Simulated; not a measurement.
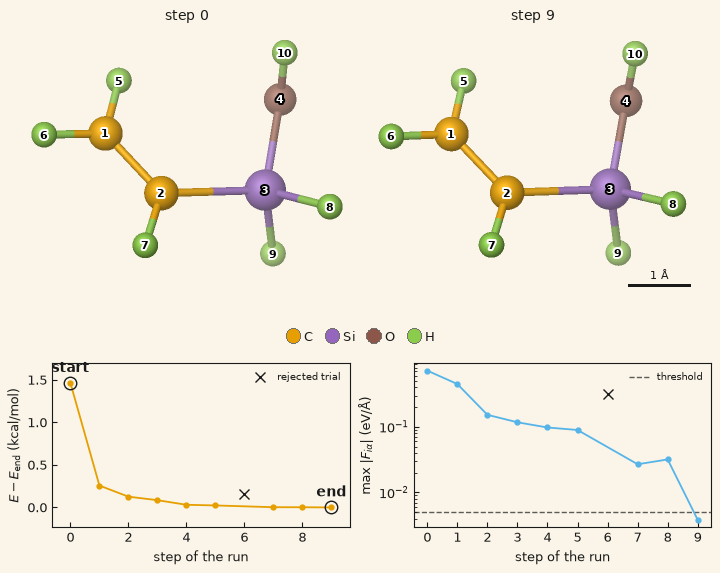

First and last geometry of a relaxation of C₂H₆OSi, with the history of the run. Style: ball-and-stick. Shown at a tilt.

The start comes from PBE-D4/def2-SVP.

Level of theory: RKS PBE0-D4/def2-TZVP.

Input file:
```yaml
crystal:
  periodic: [false, false, false]
  atoms:
    - {symbol: C, position_ang: [0.466114, 1.334525, -0.829387]}
    - {symbol: C, position_ang: [0.235737, 0.868166, 0.414874]}
    - {symbol: Si, position_ang: [-0.469405, -0.843823, 0.719496]}
    - {symbol: O, position_ang: [-0.547329, -1.717068, -0.721432]}
    - {symbol: H, position_ang: [0.238300, 0.719097, -1.717853]}
    - {symbol: H, position_ang: [0.879140, 2.340330, -1.020935]}
    - {symbol: H, position_ang: [0.472836, 1.520115, 1.277546]}
    - {symbol: H, position_ang: [0.373408, -1.542959, 1.761391]}
    - {symbol: H, position_ang: [-1.884062, -0.775323, 1.216246]}
    - {symbol: H, position_ang: [0.318462, -1.954460, -1.097046]}
basis:
  gaussian: {orbitals: def2-TZVP}
hamiltonian: {xc: pbe0, dispersion: d4}
relax: {f_tol: 0.005, max_steps: 150}
```

**Read the history and describe the run.**

It converged. The energy falls by 1.46 kcal/mol in 8 accepted moves (9 points after the start). The largest force component goes from 0.72 to 0.0038 eV/Å. The line search rejected the trial step at point 6 of the run, counted from 0. The largest move after the best rigid fit is that of H10, 0.080 Å. Largest moves by element: H 0.080 Å, O 0.027 Å, Si 0.022 Å, C 0.021 Å. Some distances before and after: Si3–O4 1.687 → 1.649 Å, Si3–H8 1.512 → 1.491 Å, C2–Si3 1.876 → 1.857 Å, C1–C2 1.349 → 1.330 Å. Among the angles between lasting bonds that change: Si3–O4–H10 114.5° → 117.3°. The run took about 120 core-seconds on a shared host.
